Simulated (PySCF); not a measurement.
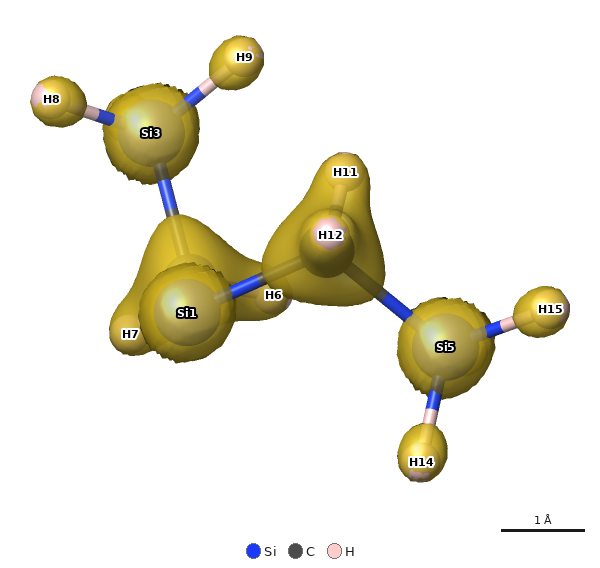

Figure. C2H10Si3 (SMILES [SiH3]C[Si]C[SiH3]). Isosurface of the electron density at 1 e/Å³ (yellow), seen at an oblique angle.

Geometry: PBE0-D3(BJ)/def2-SVP.

Level of theory: PBE0/pcSseg-1, SCF density, gas phase, non-relativistic in PySCF 2.14.0.

```xyz
15

Si   -1.5252   -0.5379    0.3808
C    -0.8621    0.2816   -1.2052
Si   -0.6898    2.1535   -1.0152
C     0.0941   -0.5871    1.3824
Si    1.1959   -2.0352    0.8739
H     0.1375   -0.0904   -1.4956
H    -1.5617    0.1121   -2.0412
H    -1.9110    2.7392   -0.3763
H     0.4801    2.4771   -0.1413
H    -0.4933    2.8126   -2.3419
H     0.7064    0.3244    1.2568
H    -0.1280   -0.7221    2.4547
H     1.8060   -1.7727   -0.4663
H     0.4022   -3.3007    0.7740
H     2.2926   -2.2481    1.8663
```

Question: How is the density connected at this value?

Answer: At this value the surface falls into eleven separate pieces. It bridges the sampled C–H (1.10 Å) contacts, where the density stays above the isovalue. It is pinched off along the sampled C–Si (1.89 Å) and Si–H (1.49 Å) contacts. On the grid the lowest density along these lines, outside the cores, is 0.75 e/Å³ (C–Si, 1.89 Å), 1.8 e/Å³ (C–H, 1.10 Å) and 0.77 e/Å³ (Si–H, 1.49 Å).

The PBE0/pcSseg-1 NMR shielding run behind this (15 atoms in its input) took 24 s of wall time on one thread of Arm Neoverse V1, with a peak memory of 0.91 GiB. The host was shared, so the time is rough.
